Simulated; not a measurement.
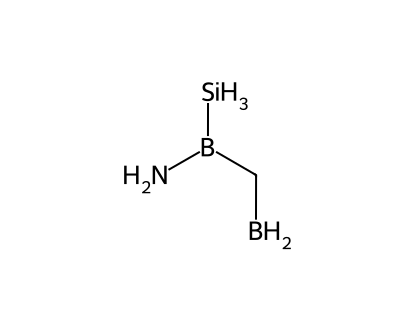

The drawing above gives the connectivity. The computed structure is the end point of a PBE0-D4/def2-TZVP optimisation.

What does the molecule look like in three dimensions?

The molecule is CH₉B₂NSi. SMILES: `BCB(N)[SiH3]`. It has no ring. Among its groups: Si–H bond, B–H bond. The point group is C1. Coordination: 2 B trigonal planar; 1 C tetrahedral; 1 N trigonal planar; 1 Si tetrahedral.

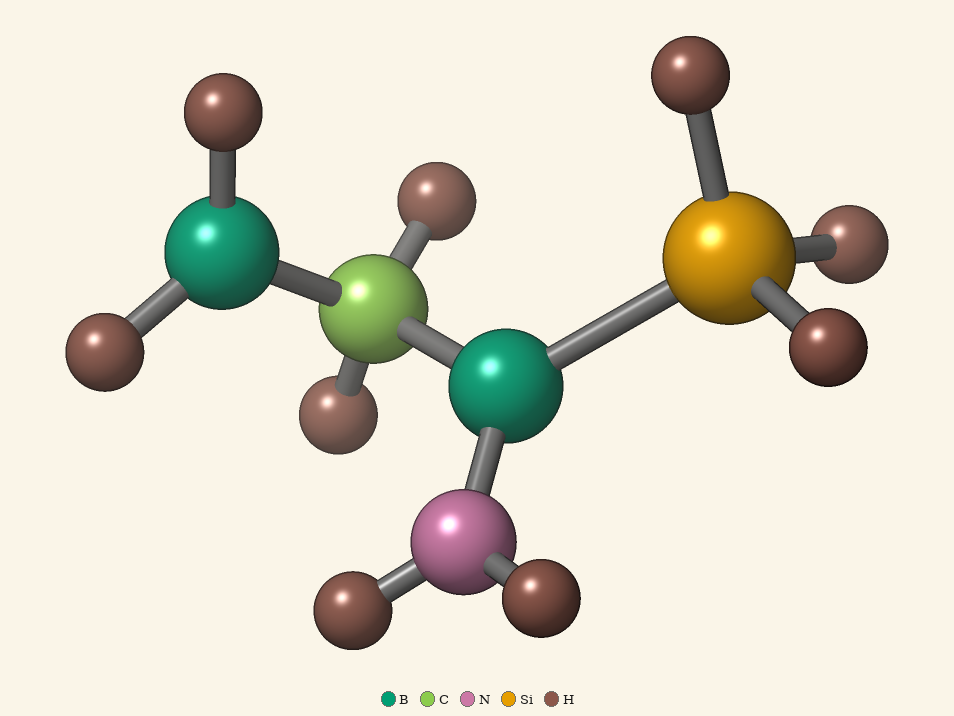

Time and hardware: the PBE0-D4/def2-TZVP relaxation behind this (14 atoms in its input) took 70 s (wall time) on 4 threads of Intel Xeon Platinum 8581C. The host was shared, and the program was a development build.
